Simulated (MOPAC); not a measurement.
**Run report: C$_{4}$H$_{6}$F$_{2}$, frequency calculation (part 1 of 4)**

C$_{4}$H$_{6}$F$_{2}$, SMILES FC1CCC1F, computed with PM6-DH2X, closed shell, dispersion DH2X (MOPAC 23.2.5).

The geometry was optimised with PM6-DH2X.

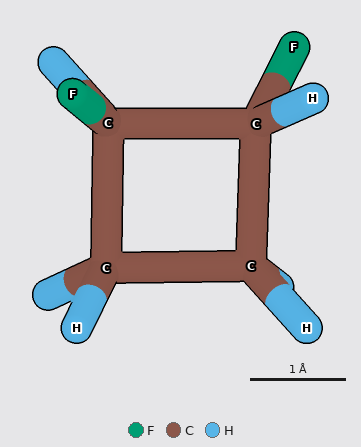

*The structure (stick view, seen at a tilt).*

Bond lengths as drawn: C–C 1.55 to 1.56 Å, C–F 1.36 Å and C–H 1.10 Å.

**Key numbers**

| quantity | value |
| --- | --- |
| outcome | converged |
| heat of formation | −100.04 kcal/mol |
| basis functions | 30 |
| zero-point energy | 0.088839 hartree |
| wavenumbers, lowest and highest | 118 and 2766 cm⁻¹ |
| hardware | 1 thread of AMD EPYC (Zen 3), 64 GiB of memory available, shared host |
| peak memory | 0.067 GiB |

MOPAC's energies along a path are heats of formation.

**The input (mol.mop)**
```
THERMO SINGLET FORCE PM6-DH2X THREADS=1 AUX(PRECISION=6)
C4H6F2
FC1CCC1F
F     -1.729828 1     1.151066 1     0.683898 1
C     -0.415005 1     0.798867 1     0.648508 1
C      0.156793 1     0.712475 1    -0.787669 1
C      0.443039 1    -0.794456 1    -0.588302 1
C     -0.216364 1    -0.739546 1     0.811397 1
F      0.643780 1    -1.039494 1     1.823495 1
H      0.120596 1     1.453922 1     1.356420 1
H     -0.558514 1     0.938148 1    -1.589195 1
H      1.045450 1     1.331815 1    -0.956402 1
H     -0.063808 1    -1.457545 1    -1.298968 1
H      1.508085 1    -1.060416 1    -0.592354 1
H     -1.122281 1    -1.352046 1     0.956648 1
```

Launched with:
```bash
mopac mol.mop
```

**The program's output**
```
MOPAC v23.2.5
PM6-DH2X CALCULATION RESULTS

 *  PM6-DH2X   - CORRECT DISPERSION, HALOGEN AND HYDROGEN BOND TERMS USING PM6-DH2X
 *  SINGLET    - SPIN STATE DEFINED AS A SINGLET
 *  FORCE      - FORCE CALCULATION SPECIFIED
 *  THREADS=1  - MULTI-THREADING NOT USED
 *  AUX        - OUTPUT AUXILIARY INFORMATION
 *  THERMO     - THERMODYNAMIC QUANTITIES TO BE CALCULATED
THERMO SINGLET FORCE PM6-DH2X THREADS=1 AUX(PRECISION=6)
 C4H6F2
 FC1CCC1F
   ATOM   CHEMICAL          X               Y               Z
  NUMBER   SYMBOL      (ANGSTROMS)     (ANGSTROMS)     (ANGSTROMS)

     1       F         -1.72982800  *   1.15106600  *   0.68389800  *
     2       C         -0.41500500  *   0.79886700  *   0.64850800  *
     3       C          0.15679300  *   0.71247500  *  -0.78766900  *
     4       C          0.44303900  *  -0.79445600  *  -0.58830200  *
     5       C         -0.21636400  *  -0.73954600  *   0.81139700  *
     6       F          0.64378000  *  -1.03949400  *   1.82349500  *
     7       H          0.12059600  *   1.45392200  *   1.35642000  *
     8       H         -0.55851400  *   0.93814800  *  -1.58919500  *
     9       H          1.04545000  *   1.33181500  *  -0.95640200  *
    10       H         -0.06380800  *  -1.45754500  *  -1.29896800  *
    11       H          1.50808500  *  -1.06041600  *  -0.59235400  *
    12       H         -1.12228100  *  -1.35204600  *   0.95664800  *

          CARTESIAN COORDINATES

    NO.       ATOM           X           Y           Z

     1         F         -1.7298      1.1511      0.6839
     2         C         -0.4150      0.7989      0.6485
     3         C          0.1568      0.7125     -0.7877
     4         C          0.4430     -0.7945     -0.5883
     5         C         -0.2164     -0.7395      0.8114
     6         F          0.6438     -1.0395      1.8235
     7         H          0.1206      1.4539      1.3564
     8         H         -0.5585      0.9381     -1.5892
     9         H          1.0454      1.3318     -0.9564
    10         H         -0.0638     -1.4575     -1.2990
    11         H          1.5081     -1.0604     -0.5924
    12         H         -1.1223     -1.3520      0.9566

           Empirical Formula: C4 H6 F2  =    12 atoms

      MOLECULAR POINT GROUP   :   C2

 SINGLET STATE CALCULATION

      RHF CALCULATION, NO. OF DOUBLY OCCUPIED LEVELS = 18

          HEAT OF FORMATION =    -100.039479 KCALS/MOLE

          CARTESIAN COORDINATE DERIVATIVES

   NUMBER  ATOM         X            Y            Z

     1       F      0.005739     0.002416     0.006441
     2       C     -0.007274     0.005994    -0.024369
     3       C     -0.027050     0.007469     0.000309
     4       C      0.000661     0.003620    -0.015875
     5       C     -0.029931     0.023917    -0.013446
     6       F      0.020556    -0.014018    -0.002560
     7       H      0.007793    -0.015853     0.021180
     8       H      0.011050    -0.006917    -0.006543
     9       H      0.003418     0.006315     0.011354
    10       H      0.012666    -0.017439     0.018960
    11       H     -0.003062     0.000039    -0.005961
    12       H      0.005432     0.004453     0.010504

 DIPOLE           X         Y         Z       TOTAL
 POINT-CHG.     0.738     1.596     0.031     1.759
 HYBRID        -0.035    -0.076    -0.002     0.084
 SUM            0.703     1.520     0.030     1.675

          GRADIENT NORM =   0.07920

          MOLECULAR WEIGHT =   92.09

          ROTATIONAL CONSTANTS IN CM(-1)

          A =    0.17036770   B =    0.10910491   C =    0.07744026

           PRINCIPAL MOMENTS OF INERTIA IN UNITS OF 10**(-40)*GRAM-CM**2

          A =      164.3079   B =      256.5673   C =      361.4755

          ORIENTATION OF MOLECULE IN FORCE CALCULATION

    NO.       ATOM         X         Y         Z

     1          F      -1.7575   -0.1013    0.7082
     2          C      -0.3958   -0.1013    0.7082
     3          C       0.2160    1.3210    0.7082
     4          C       0.8770    1.0419   -0.6621
     5          C       0.1897   -0.3443   -0.7169
     6          F       1.0715   -1.3817   -0.7370
     7          H      -0.0665   -0.7823    1.5112
     8          H      -0.5123    2.1423    0.7038
     9          H       0.9183    1.5089    1.5287
    10          H       0.5776    1.7249   -1.4656
    11          H       1.9743    1.0183   -0.6424
    12          H      -0.5304   -0.5082   -1.5363

    FIRST DERIVATIVES WILL BE USED IN THE CALCULATION OF SECOND DERIVATIVES

          ESTIMATED TIME TO COMPLETE CALCULATION =        1.12 SECONDS

    FOR POINT-GROUP C2   THERE ARE   2 UNIQUE SYMMETRY FUNCTIONS.

 STEP:   1 TIME =     0.01 SECS, INTEGRAL =      0.01 TIME LEFT: 172799.98
 STEP:   2 TIME =     0.01 SECS, INTEGRAL =      0.02 TIME LEFT: 172799.97
 STEP:   3 TIME =     0.01 SECS, INTEGRAL =      0.02 TIME LEFT: 172799.96
 STEP:   4 TIME =     0.01 SECS, INTEGRAL =      0.03 TIME LEFT: 172799.95
 STEP:   5 TIME =     0.01 SECS, INTEGRAL =      0.04 TIME LEFT: 172799.95
 STEP:   6 TIME =     0.01 SECS, INTEGRAL =      0.05 TIME LEFT: 172799.94
 STEP:   7 TIME =     0.01 SECS, INTEGRAL =      0.05 TIME LEFT: 172799.93
 STEP:   8 TIME =     0.01 SECS, INTEGRAL =      0.06 TIME LEFT: 172799.92
 STEP:   9 TIME =     0.01 SECS, INTEGRAL =      0.07 TIME LEFT: 172799.91
 STEP:  10                       INTEGRAL =      0.07 TIME LEFT: 172799.91
 STEP:  11                       INTEGRAL =      0.07 TIME LEFT: 172799.91
 STEP:  12                       INTEGRAL =      0.07 TIME LEFT: 172799.91
 STEP:  13                       INTEGRAL =      0.07 TIME LEFT: 172799.91
 STEP:  14                       INTEGRAL =      0.07 TIME LEFT: 172799.91
 STEP:  15                       INTEGRAL =      0.07 TIME LEFT: 172799.91
 STEP:  16                       INTEGRAL =      0.07 TIME LEFT: 172799.91
 STEP:  17                       INTEGRAL =      0.07 TIME LEFT: 172799.91
 STEP:  18                       INTEGRAL =      0.07 TIME LEFT: 172799.91
 STEP:  19 TIME =     0.01 SECS, INTEGRAL =      0.08 TIME LEFT: 172799.91
 STEP:  20 TIME =     0.01 SECS, INTEGRAL =      0.09 TIME LEFT: 172799.90
 STEP:  21 TIME =     0.00 SECS, INTEGRAL =      0.09 TIME LEFT: 172799.90
 STEP:  22 TIME =     0.00 SECS, INTEGRAL =      0.09 TIME LEFT: 172799.90
 STEP:  23 TIME =     0.01 SECS, INTEGRAL =      0.09 TIME LEFT: 172799.89
 STEP:  24 TIME =     0.01 SECS, INTEGRAL =      0.10 TIME LEFT: 172799.88
 STEP:  25 TIME =     0.01 SECS, INTEGRAL =      0.11 TIME LEFT: 172799.88
 STEP:  26 TIME =     0.01 SECS, INTEGRAL =      0.12 TIME LEFT: 172799.87
 STEP:  27 TIME =     0.00 SECS, INTEGRAL =      0.12 TIME LEFT: 172799.87
 STEP:  28                       INTEGRAL =      0.12 TIME LEFT: 172799.87
 STEP:  29                       INTEGRAL =      0.12 TIME LEFT: 172799.87
 STEP:  30                       INTEGRAL =      0.12 TIME LEFT: 172799.87
 STEP:  31                       INTEGRAL =      0.12 TIME LEFT: 172799.87
 STEP:  32                       INTEGRAL =      0.12 TIME LEFT: 172799.87
 STEP:  33                       INTEGRAL =      0.12 TIME LEFT: 172799.87
 STEP:  34                       INTEGRAL =      0.12 TIME LEFT: 172799.87
 STEP:  35                       INTEGRAL =      0.12 TIME LEFT: 172799.87
 STEP:  36                       INTEGRAL =      0.12 TIME LEFT: 172799.87

(To convert to Hartree/Bohr^2, multiply by (10^(-21) x N x a0^2)/(4.184 x 627.51) =  0.0642)

           FORCE MATRIX IN MILLIDYNES/ANGSTROM

                  F  1       C  2       C  3       C  4       C  5       F  6
 ------------------------------------------------------------------------------
     F    1   7.027079
     C    2   5.575442  12.953025
     C    3   0.687207   3.078004  11.904702
     C    4   0.064920   1.419449   3.181990  11.904702
     C    5   0.654631   2.906552   1.419092   3.078004  12.953025
     F    6   0.074565   0.654849   0.065229   0.687207   5.575442   7.027079
     H    7   0.756651   3.339608   0.500903   0.019041   0.503787   0.020628
     H    8   0.018402   0.556298   3.473617   0.540291   0.036591   0.007185
     H    9   0.056592   0.545286   3.482520   0.537624   0.035111   0.007869
     H   10   0.007868   0.035178   0.537722   3.482720   0.545522   0.055947
     H   11   0.007211   0.036441   0.540122   3.473892   0.555579   0.018575
     H   12   0.020788   0.503590   0.019035   0.500728   3.339195   0.755462

                  H  7       H  8       H  9       H 10       H 11       H 12
 ------------------------------------------------------------------------------
     H    7   4.196120
     H    8   0.036807   4.260828
     H    9   0.016829   0.438659   4.268309
     H   10   0.002793   0.019937   0.037419   4.268309
     H   11   0.004428   0.038969   0.020025   0.438659   4.260828
     H   12   0.036299   0.004364   0.002784   0.016829   0.036807   4.196120

          HEAT OF FORMATION =    -100.039479 KCALS/MOLE

          ZERO POINT ENERGY      55.747 KCAL/MOL

           NORMAL COORDINATE ANALYSIS (Total motion = 1 Angstrom)

   Root No.       1         2         3         4         5         6         7         8

                 1 A       2 A       1 B       2 B       3 A       3 B       4 B       4 A

                 118.4     293.8     315.4     410.0     500.6     647.6     812.3     910.3

           1    0.0091   -0.0362   -0.0292   -0.0306    0.0566    0.0248    0.0067   -0.0295
           2   -0.0418    0.0752   -0.0243   -0.0454    0.0210   -0.0057    0.0034   -0.0043
           3    0.0204    0.0634    0.0636   -0.0191   -0.0301   -0.0005    0.0003   -0.0008
           4    0.0080   -0.0322   -0.0316   -0.0255    0.0438    0.0067    0.0007    0.0087
           5    0.0215   -0.0251   -0.0093    0.0347   -0.0466    0.0582   -0.0082   -0.0019
           6   -0.0007   -0.0020   -0.0730    0.0382    0.0173   -0.0510    0.0081    0.0234
           7   -0.0394   -0.0507    0.0257    0.0525   -0.0224   -0.0025   -0.0297    0.0388
           8    0.0425   -0.0196   -0.0331    0.0121   -0.0262    0.0586   -0.0023    0.0065
           9   -0.0275   -0.0230   -0.0194   -0.0110   -0.0047    0.0479   -0.0196    0.0146
          10    0.0575    0.0176    0.0421    0.0249   -0.0056   -0.0470   -0.0172   -0.0200
          11   -0.0034   -0.0520    0.0025   -0.0475   -0.0342   -0.0375    0.0248    0.0342
          12    0.0283    0.0216   -0.0188   -0.0122    0.0035    0.0460   -0.0190   -0.0138
          13    0.0112    0.0017   -0.0123   -0.0435   -0.0636   -0.0392    0.0066   -0.0068
          14    0.0200   -0.0409    0.0324   -0.0043    0.0038   -0.0411    0.0046    0.0061
          15    0.0016    0.0007   -0.0722    0.0374   -0.0181   -0.0529    0.0084   -0.0233
          16   -0.0374    0.0817   -0.0013    0.0150   -0.0211    0.0204    0.0017    0.0158
          17   -0.0195    0.0231    0.0359    0.0533    0.0558   -0.0151   -0.0073   -0.0253
          18   -0.0216   -0.0615    0.0648   -0.0172    0.0316   -0.0007    0.0001    0.0003
          19    0.0498   -0.0430    0.0197   -0.0336    0.0400    0.0747   -0.0030   -0.0339
          20    0.0492   -0.0275   -0.0527    0.0699   -0.0711    0.0628    0.0146   -0.0456
          21    0.0068   -0.0020   -0.1215    0.0709   -0.0080   -0.0651    0.0283   -0.0049
          22   -0.0706   -0.0750    0.0626    0.1140   -0.0979    0.0574    0.0272   -0.0951
          23    0.0150   -0.0382   -0.0017    0.0627   -0.0874    0.1055    0.0320   -0.0980
          24   -0.1217   -0.1008    0.0016   -0.0127   -0.0669    0.0883    0.1952   -0.0217
          25   -0.1035   -0.1048    0.0207    0.0843   -0.0592    0.0166    0.1211    0.0418
          26    0.1131    0.0411   -0.1010   -0.0314    0.0832   -0.0115   -0.1467    0.1986
          27    0.0104    0.0079    0.0016   -0.0262   -0.0042    0.0510   -0.0971   -0.0450
          28    0.1534    0.0993    0.0903    0.0789    0.1016    0.0188    0.1917    0.1236
          29   -0.0054   -0.0530    0.0496   -0.0431    0.0086   -0.0068    0.0058    0.1589
          30   -0.0083   -0.0081    0.0045   -0.0264    0.0060    0.0511   -0.0941    0.0520
          31    0.0554    0.0180    0.0418    0.0262   -0.0042   -0.0445   -0.0097   -0.0134
          32   -0.0480   -0.0851   -0.0466   -0.1270   -0.1333   -0.1148   -0.0477   -0.1365
          33    0.1210    0.0984    0.0007   -0.0164    0.0626    0.0840    0.1937    0.0171
          34    0.0054    0.0069    0.0547   -0.0760   -0.0802    0.0015   -0.0134   -0.0128
          35    0.0700   -0.0506    0.0230   -0.0219   -0.0158   -0.0955   -0.0081   -0.0555
          36   -0.0045    0.0005   -0.1200    0.0692    0.0063   -0.0682    0.0278    0.0029

   Root No.       9        10        11        12        13        14        15        16

                 5 B       5 A       6 A       6 B       7 A       8 A       7 B       9 A

                 972.7    1010.6    1033.7    1054.2    1075.0    1113.3    1143.7    1149.4

           1    0.0134    0.0037    0.0010   -0.0074   -0.0017    0.0067   -0.0281    0.0228
           2    0.0015    0.0004    0.0021   -0.0017   -0.0017    0.0001    0.0046   -0.0036
           3   -0.0001   -0.0014   -0.0012    0.0006   -0.0010    0.0028    0.0039    0.0041
           4   -0.0037   -0.0064   -0.0056    0.0105   -0.0002   -0.0054    0.0282   -0.0239
           5    0.0185    0.0414   -0.0500    0.0352    0.0020   -0.0029   -0.0681    0.0414
           6    0.0014    0.0788    0.0023   -0.0164    0.0294   -0.0313   -0.0330   -0.0411
           7   -0.0178   -0.0310    0.0358    0.0095    0.0281    0.0257    0.0120    0.0122
           8   -0.0305   -0.0446    0.0153   -0.0340   -0.0130   -0.0119    0.0360   -0.0462
           9   -0.0110    0.0036   -0.0730    0.0052    0.0083    0.0173    0.0078   -0.0195
          10    0.0119   -0.0139   -0.0126    0.0320   -0.0280   -0.0254   -0.0197   -0.0434
          11    0.0337   -0.0523    0.0348    0.0147    0.0133    0.0124   -0.0327   -0.0213
          12   -0.0097   -0.0055    0.0740    0.0061   -0.0083   -0.0173    0.0064    0.0182
          13   -0.0165    0.0368   -0.0344   -0.0197    0.0021    0.0008    0.0706    0.0464
          14   -0.0091    0.0244   -0.0366   -0.0303    0.0021   -0.0070    0.0237    0.0073
          15    0.0008   -0.0776   -0.0040   -0.0176   -0.0294    0.0311   -0.0313    0.0420
          16    0.0076   -0.0021    0.0009   -0.0035   -0.0002   -0.0042   -0.0217   -0.0174
          17   -0.0112    0.0030    0.0021    0.0067   -0.0024    0.0053    0.0183    0.0152
          18   -0.0004    0.0015    0.0012    0.0008    0.0009   -0.0027    0.0042   -0.0038
          19    0.0111   -0.0074    0.0073    0.0106   -0.0242   -0.0146    0.0119   -0.0592
          20    0.1046    0.1623    0.0966    0.1237   -0.0495    0.1557    0.1956   -0.0269
          21    0.0738    0.1738    0.1135    0.0629   -0.0084    0.1138    0.1821   -0.0698
          22    0.0570    0.0069    0.0662   -0.1186    0.1202   -0.0608    0.0268    0.0083
          23    0.0380   -0.0094    0.0432   -0.1372    0.0763   -0.0800    0.0387   -0.0366
          24   -0.0631    0.0132   -0.0513    0.0892   -0.1909   -0.0110    0.0125   -0.1170
          25   -0.1165    0.0595    0.0741    0.0241   -0.0931   -0.0878   -0.0146    0.0796
          26   -0.1390    0.0046    0.0087    0.0649   -0.0118    0.0025    0.0063    0.0593
          27    0.1039   -0.0762   -0.0951   -0.0294    0.1065    0.1001    0.0319   -0.1038
          28    0.0289   -0.0362   -0.0428   -0.0334    0.0529    0.0603   -0.0147   -0.0079
          29    0.1753    0.0459    0.0590   -0.0594   -0.0752   -0.0621    0.0060    0.0957
          30    0.1100    0.0772    0.0964   -0.0318   -0.1082   -0.1012    0.0319    0.1068
          31    0.0089   -0.0114   -0.0107    0.0264   -0.0226   -0.0217   -0.0123   -0.0350
          32   -0.0659   -0.0004    0.0767    0.1763    0.1348   -0.0985   -0.0458   -0.0211
          33   -0.0651   -0.0134    0.0536    0.0953    0.1950    0.0075    0.0108    0.1159
          34   -0.0736    0.1310    0.0706   -0.0883   -0.0222    0.1297   -0.1440    0.0169
          35   -0.0785    0.1050    0.0717   -0.0901   -0.0507    0.0933   -0.1415   -0.0648
          36    0.0703   -0.1686   -0.1102    0.0587    0.0064   -0.1090    0.1755    0.0680

   Root No.      17        18        19        20        21        22        23        24

                10 A       8 B      11 A       9 B      10 B      11 B      12 A      13 A

                1196.2    1210.2    1224.6    1252.4    1282.1    1298.9    1300.1    1363.6

           1   -0.0259   -0.0300   -0.0031   -0.0119    0.0165   -0.0238    0.0057   -0.0351
           2    0.0060    0.0072   -0.0008   -0.0012    0.0012   -0.0012   -0.0000   -0.0024
           3   -0.0071   -0.0090   -0.0016    0.0003   -0.0014    0.0019   -0.0003    0.0026
           4    0.0200    0.0178    0.0011    0.0229   -0.0389    0.0571   -0.0145    0.1145
           5    0.0043   -0.0024    0.0284    0.0071   -0.0115    0.0205    0.0017    0.0188
           6   -0.0132    0.0243    0.0236    0.0097    0.0021   -0.0038   -0.0010   -0.0338
           7    0.0018   -0.0033    0.0254    0.0221    0.0153   -0.0153    0.0029   -0.0149
           8   -0.0252   -0.0102   -0.0078    0.0274    0.0282    0.0036   -0.0214   -0.0324
           9    0.0021   -0.0016   -0.0535   -0.0273    0.0067    0.0168   -0.0168   -0.0265
          10   -0.0203    0.0057   -0.0232   -0.0062   -0.0116   -0.0129   -0.0185   -0.0155
          11   -0.0148    0.0091    0.0126   -0.0337   -0.0301    0.0088   -0.0122   -0.0332
          12   -0.0029   -0.0012    0.0536   -0.0285    0.0056    0.0169    0.0162    0.0252
          13   -0.0098    0.0130    0.0213    0.0093   -0.0165    0.0214    0.0107   -0.0603
          14    0.0176   -0.0128    0.0200   -0.0223    0.0370   -0.0567   -0.0100    0.0983
          15    0.0137    0.0241   -0.0226    0.0091    0.0030   -0.0053    0.0008    0.0361
          16    0.0212   -0.0248    0.0014   -0.0067    0.0098   -0.0145   -0.0037    0.0209
          17   -0.0161    0.0185   -0.0029    0.0098   -0.0133    0.0189    0.0043   -0.0283
          18    0.0069   -0.0088    0.0015    0.0005   -0.0017    0.0023    0.0004   -0.0032
          19    0.3124    0.3742    0.0271   -0.0342    0.0529   -0.0680    0.0254   -0.1730
          20    0.0800    0.0225   -0.0508   -0.0658    0.0376   -0.0426   -0.0038    0.0022
          21   -0.0702   -0.1027   -0.0598   -0.0335    0.0060   -0.0089   -0.0199    0.0676
          22    0.0252    0.0157   -0.0983   -0.0686   -0.1357   -0.0371    0.0981    0.0671
          23   -0.0027    0.0049   -0.1064   -0.0543   -0.1103   -0.0176    0.0714    0.0425
          24   -0.0589   -0.0028    0.0646    0.1228   -0.0833   -0.1427    0.1668    0.0216
          25    0.0189   -0.0018   -0.0790   -0.1206    0.0576    0.0892   -0.1113   -0.0306
          26    0.0075   -0.0210   -0.1169   -0.0751   -0.1397   -0.1314    0.1774   -0.0052
          27   -0.0203    0.0039    0.0714    0.1193   -0.0009   -0.0370    0.0412   -0.0043
          28   -0.0069    0.0147   -0.0368   -0.0227    0.1437    0.1584    0.2078    0.0158
          29    0.0186    0.0148   -0.1335    0.1366    0.0466    0.0182    0.0313   -0.0268
          30    0.0208    0.0046   -0.0763    0.1235    0.0028   -0.0341   -0.0371    0.0037
          31   -0.0192    0.0064   -0.0165   -0.0049   -0.0026   -0.0085   -0.0067   -0.0108
          32    0.0155   -0.0150   -0.1416    0.0834    0.1774    0.0442    0.1263    0.0793
          33    0.0591   -0.0032   -0.0694    0.1255   -0.0777   -0.1415   -0.1630   -0.0192
          34   -0.1424    0.2268   -0.0571    0.0285    0.0055   -0.0115   -0.0196    0.1148
          35    0.2875   -0.2963   -0.0142    0.0698   -0.0649    0.0796    0.0163   -0.1282
          36    0.0773   -0.1089    0.0585   -0.0308    0.0040   -0.0065    0.0202   -0.0701

   Root No.      25        26        27        28        29        30
```

Time and hardware: the MOPAC run behind this (12 atoms in its input) took 0.21 s on one thread of AMD EPYC 7R43 (Zen 3). The machine was shared, so the time is rough.
